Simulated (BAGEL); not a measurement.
# HF/3-21G (density fitting with qzvpp-jkfit) run of GeH2Cl2O (SMILES [OH][GeH]([Cl])[Cl])

What is the energy change on altering one bond length of GeH2Cl2O at HF/3-21G (density fitting with qzvpp-jkfit)? 

The calculation is run with BAGEL 1.2.2.

3 further runs of the same task are left out: 3 that didn't finish.

## 1. The molecule

GeH2Cl2O has 6 atoms, charge 0, and is taken as a singlet. SMILES: `[OH][GeH]([Cl])[Cl]`. The coordinates come from a PBE0-D4/def2-TZVP relaxation. This is one conformer, not always the lowest.

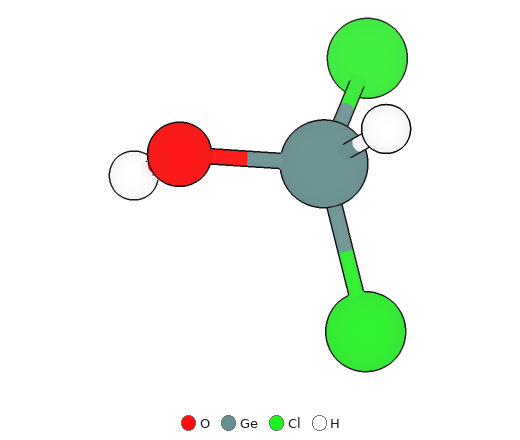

The structure, seen from a chosen angle (oxygen red, germanium teal, chlorine green, hydrogen white).

## 2. The energy at HF/3-21G (density fitting with qzvpp-jkfit)

input.json

```json
{ "bagel": [

{
  "title": "molecule",
  "basis": "3-21g",
  "df_basis": "qzvpp-jkfit",
  "angstrom": "true",
  "geometry": [
    { "atom": "O", "xyz": [   -0.161000,    1.291000,   -0.614200 ] },
    { "atom": "Ge", "xyz": [   -0.065400,   -0.148800,    0.378900 ] },
    { "atom": "Cl", "xyz": [    1.948500,   -0.862600,    0.421700 ] },
    { "atom": "Cl", "xyz": [   -1.252400,   -1.700600,   -0.487400 ] },
    { "atom": "H", "xyz": [    0.126400,    1.152000,   -1.521000 ] },
    { "atom": "H", "xyz": [   -0.554000,    0.204900,    1.775700 ] }
  ]
},
{ "title": "hf" },
{ "title": "print", "file": "orbitals.molden", "orbitals": "true" }

]}
```

The run is started by

```
$ BAGEL_NUM_THREADS=1 BAGEL input.json > input.out
```

Log:

```text
* using 1 threads per process

  ===============================================================
  ===============================================================

  *** Geometry ***

  { "atom" : "O", "xyz" : [     -0.304246,      2.439636,     -1.160670 ] },
  { "atom" : "Ge", "xyz" : [     -0.123588,     -0.281191,      0.716017 ] },
  { "atom" : "Cl", "xyz" : [      3.682131,     -1.630078,      0.796898 ] },
  { "atom" : "Cl", "xyz" : [     -2.366693,     -3.213668,     -0.921053 ] },
  { "atom" : "H", "xyz" : [      0.238861,      2.176964,     -2.874273 ] },
  { "atom" : "H", "xyz" : [     -1.046908,      0.387205,      3.355587 ] },

  Number of auxiliary basis functions:      635

  Since a DF basis is specified, we compute 2- and 3-index integrals:
    o Being stored without compression. Storage requirement is 0.019 GB

  Number of basis functions:       61
  Number of electrons      :       76

    * METHOD: MOLECULE                             0.28

  *** RHF ***

  === Nuclear Repulsion ===
   472.3860354439

      * DIIS with orbital gradients will be used.

  === RHF iteration (3-21g) ===
      0      -3055.51889913          0.01954918           0.14
      1      -3055.62584793          0.01203678           0.10
      2      -3055.66490629          0.00108870           0.13
      3      -3055.66560311          0.00031342           0.10
      4      -3055.66570123          0.00007313           0.09
      5      -3055.66570811          0.00001606           0.09
      6      -3055.66570842          0.00000300           0.09
      7      -3055.66570843          0.00000064           0.11
      8      -3055.66570843          0.00000021           0.09
      9      -3055.66570843          0.00000007           0.11
     10      -3055.66570843          0.00000002           0.12
     11      -3055.66570843          0.00000001           0.11
    * SCF iteration converged.

    * Permanent dipole moment:
           (    0.157742,    -0.539582,    -0.040299) a.u.

    * METHOD: HF                                   1.54

    * METHOD: PRINT                                0.01

  ===============================================================
```

Wall time 3.3 s (1 thread of Intel Xeon 6975P-C (Granite Rapids), shared host); peak memory 0.13 GiB.

## 3. The distorted shape at the same level

hf.json

```json
{ "bagel": [

{
  "title": "molecule",
  "basis": "3-21g",
  "df_basis": "qzvpp-jkfit",
  "angstrom": "true",
  "geometry": [
    { "atom": "O", "xyz": [   -1.167923,    1.647890,   -0.635599 ] },
    { "atom": "Ge", "xyz": [   -1.072323,    0.208090,    0.357501 ] },
    { "atom": "Cl", "xyz": [    1.948500,   -0.862600,    0.421700 ] },
    { "atom": "Cl", "xyz": [   -2.259323,   -1.343710,   -0.508799 ] },
    { "atom": "H", "xyz": [   -0.880523,    1.508890,   -1.542399 ] },
    { "atom": "H", "xyz": [   -1.560923,    0.561790,    1.754301 ] }
  ]
},
{ "title": "hf" },
{ "title": "print", "file": "orbitals.molden", "orbitals": "true" }

]}
```

The run is started by

```
$ BAGEL_NUM_THREADS=1 BAGEL hf.json > hf.out
```

Log:

```text
* using 1 threads per process

  ===============================================================
  ===============================================================

  *** Geometry ***

  { "atom" : "O", "xyz" : [     -2.207055,      3.114061,     -1.201108 ] },
  { "atom" : "Ge", "xyz" : [     -2.026397,      0.393233,      0.675579 ] },
  { "atom" : "Cl", "xyz" : [      3.682131,     -1.630078,      0.796898 ] },
  { "atom" : "Cl", "xyz" : [     -4.269502,     -2.539244,     -0.961491 ] },
  { "atom" : "H", "xyz" : [     -1.663947,      2.851389,     -2.914712 ] },
  { "atom" : "H", "xyz" : [     -2.949717,      1.061629,      3.315148 ] },

  Number of auxiliary basis functions:      635

  Since a DF basis is specified, we compute 2- and 3-index integrals:
    o Being stored without compression. Storage requirement is 0.019 GB

  Number of basis functions:       61
  Number of electrons      :       76

    * METHOD: MOLECULE                             0.25

  *** RHF ***

  === Nuclear Repulsion ===
   411.7334746978

      * DIIS with orbital gradients will be used.

  === RHF iteration (3-21g) ===
      0      -3055.36377985          0.02062500           0.10
      1      -3055.50837531          0.01365310           0.09
      2      -3055.57163669          0.00127016           0.10
      3      -3055.57299205          0.00049111           0.11
      4      -3055.57325354          0.00014928           0.09
      5      -3055.57328859          0.00003678           0.10
      6      -3055.57329068          0.00001434           0.09
      7      -3055.57329097          0.00000409           0.10
      8      -3055.57329100          0.00000198           0.10
      9      -3055.57329101          0.00000101           0.09
     10      -3055.57329101          0.00000038           0.09
     11      -3055.57329101          0.00000019           0.10
     12      -3055.57329101          0.00000009           0.10
     13      -3055.57329101          0.00000004           0.11
     14      -3055.57329101          0.00000002           0.11
     15      -3055.57329101          0.00000001           0.12
    * SCF iteration converged.

    * Permanent dipole moment:
           (    1.984466,    -1.105096,     0.090304) a.u.

    * METHOD: HF                                   1.79

    * METHOD: PRINT                                0.01

  ===============================================================
```

Wall time 3.6 s (1 thread of Intel Xeon 6975P-C (Granite Rapids), shared host); peak memory 0.13 GiB.

## 4. Summary of results

At HF/3-21G (density fitting with qzvpp-jkfit):

| quantity | value |
| --- | --- |
| first shape: total energy | -3055.66571 Eh |
| first shape: dipole moment | 1.43 D |
| first shape: HOMO energy | -12.94 eV |
| first shape: LUMO energy | 2.71 eV |
| first shape: HOMO–LUMO gap | 15.64 eV |
| distorted shape: total energy | -3055.57329 Eh |
| distorted shape: dipole moment | 5.78 D |
| distorted shape: HOMO energy | -10.60 eV |
| distorted shape: LUMO energy | -1.72 eV |
| distorted shape: HOMO–LUMO gap | 8.89 eV |
| energy change with the Ge2–Cl3 bond stretched from 2.137 to 3.206 Å | 2.515 eV |

What this shows: With the Ge2–Cl3 bond stretched from 2.137 to 3.206 Å the energy rises by 2.51 eV (243 kJ/mol). The first shape isn't relaxed at this level, so the change isn't measured from a minimum. A restricted reference can't describe the breaking bond well at this length.
